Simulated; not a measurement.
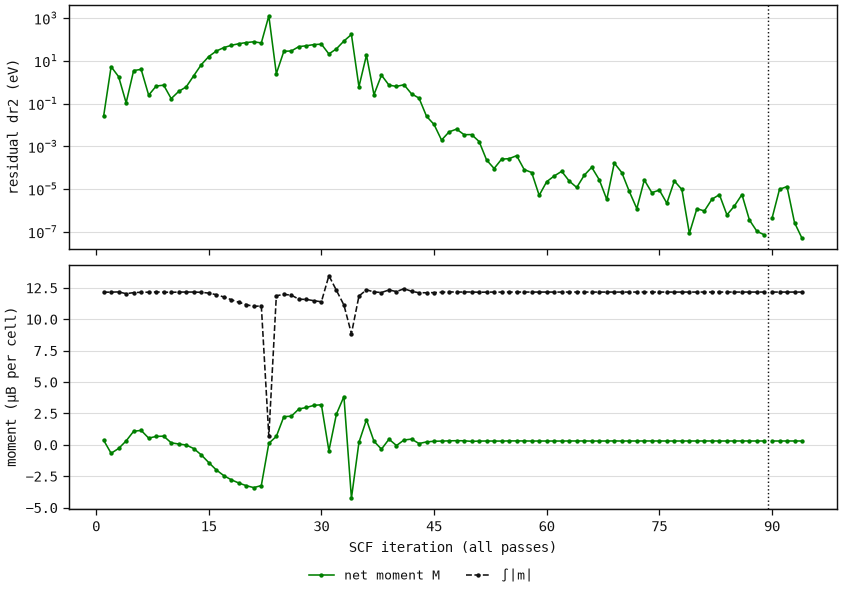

Convergence history. SCF iterations of a calculation: density residual dr2, magnetic moments. SmScSi (P1, 6 atoms in the cell); DFT, PAW plane waves, PBE; cutoff 420 eV, 5×5×3 k-mesh, Fermi–Dirac smearing of 0.1 eV, collinear spins. The dotted line parts a first SCF on fewer bands from the closing SCF on all bands, which starts from the first one's density. The run starts from the density of an earlier run. dr2 is the charge part; the magnetisation has a residual of its own.

The run converged; it took 94 iterations in all. There are 2 passes, of 89 and 5 iterations. In pass 1 (steps counted along the axis), the residual falls unevenly and jumps up by a factor of two or more 25 times on the way down, most sharply at step 2 (by a factor of about 200). The program keeps the magnetisation out of the quasi-Newton mixer until iteration 22 and then restarts the mixer with it. The state reached needn't be the lowest one. The residual starts near 0.03 and ends near 5 × 10⁻⁸ eV. The net moment goes from 0.4 to 0.3 μB per cell, with excursions between −4.2 and 3.8 on the way. ∫|m| ends at 12.2 μB, so the local moments cancel.

Run time: the run behind this (6 atoms in its input) took 3.5 min of wall time on one thread (processor not recorded). The program was a development build.
